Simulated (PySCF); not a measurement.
## Si₂N₃H₆: excited-state calculation

Si₂N₃H₆, multiplicity 2, computed with TDDFT (CAM-B3LYP)/ANO-RCC-VDZP, UKS, sfX2C (PySCF 2.14.0).

The run did not end well. The geometry comes from this level: GFN2-xTB.

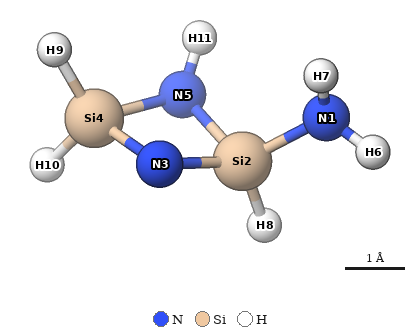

*The structure as given in the input (ball-and-stick view, seen at a tilt; atoms are numbered from 1 in the order of the input).*

Bond lengths as drawn: H–N 1.00 to 1.01 Å, H–Si 1.45 to 1.46 Å and N–Si 1.72 to 1.78 Å.

## Input file (calc.py)
```python
# N[SiH]1[N][SiH2]N1
from pyscf import gto, dft, tdscf

mol = gto.Mole()
mol.atom = '''
N       -1.291700       1.678370       0.182690
Si       0.002200       0.756980      -0.465890
N        1.272630       0.242930       0.575670
Si       1.193150      -1.448160       0.294500
N       -0.345160      -0.992100      -0.476010
H       -1.371630       2.640660      -0.094600
H       -1.505380       1.580470       1.162240
H        0.231190       1.170070      -1.836550
H        1.022370      -2.272390       1.482800
H        2.003200      -2.047570      -0.754350
H       -1.210850      -1.309260      -0.070490
'''
mol.spin = 1
mol.verbose = 3
mol.basis = 'ano-rcc-vdzp'
mol.max_memory = 1860
mol.build()

mf = dft.UKS(mol)
mf.xc = 'cam-b3lyp'
mf = mf.x2c()
mf.conv_tol = 1e-10
mf.grids.level = 4
mf.kernel()
if not mf.converged:
    mf = mf.newton().run(mf.mo_coeff, mf.mo_occ)

etot = mf.e_tot
print('Final energy', etot)

td = tdscf.TDDFT(mf)
td.nstates = 3
td.kernel()
td.analyze()
roots = td.e * 27.211386
osc = td.oscillator_strength()
print('state   eV      nm      f')
for i, (w, f) in enumerate(zip(roots, osc), 1):
    print('%3d %9.4f %8.1f %9.5f' % (i, w, 1239.842 / w, f))
```

Hardware: 1 thread of Arm Neoverse V1, 24 GiB of memory available, shared host.

Launch command:
```bash
OMP_NUM_THREADS=1 python calc.py
```

## Output
```
WARN: HOMO -0.272460306733586 >= LUMO -0.272460306733587
```

## Outcome

| quantity | value |
| --- | --- |
| outcome | stopped at the time limit |
| basis functions | 108 |
| wall time | 9.1 min |
| peak memory | 0.61 GiB |

## What went wrong

The run was cut off by its time limit, so the output is incomplete.
